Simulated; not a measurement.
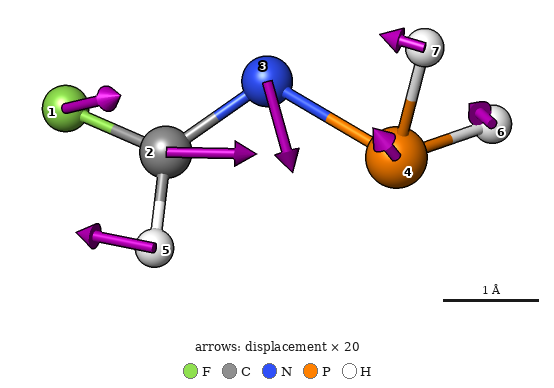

A relaxation of CH₃FNP. The starting structure is drawn; purple arrows show the displacements, 20 times their true length. The two geometries are superimposed by the best rigid fit.

The picture is a ball-and-stick view, seen at a tilt.

The run was meant to prepare an end point of a later path (hydrogen shift) calculation, from a guessed geometry; whether the relaxed structure still is that end point isn't judged here.

Theory: RKS r2SCAN-D4/def2-mTZVP. Set-up: no spin polarisation; force threshold 0.02 eV/Å; at most 50 steps.

Describe the change and its energy.

N3 moves most after the best rigid fit: 0.051 Å. By element the largest moves are N 0.051 Å, C 0.048 Å, F 0.048 Å, H 0.048 Å, P 0.024 Å. Some distances before and after: C2–N3 1.305 → 1.249 Å, N3–P4 1.806 → 1.767 Å, P4–H6 1.406 → 1.426 Å, P4–H7 1.446 → 1.426 Å. Among the angles between lasting bonds that change: F1–C2–H5 115.1° → 109.9°, N3–C2–H5 126.1° → 130.2°. After 5 accepted moves (6 points after the start) the energy has fallen by 14.2 kJ/mol. Largest force component: 2.7 eV/Å at the start, 0.0029 eV/Å at the end. The line search rejected the trial step at point 5 of the run, counted from 0. Cost: 11 s on 2 threads of Intel(R) Xeon(R) Platinum 8488C (Sapphire Rapids), with other jobs on the host, peak memory 0.17 GiB.
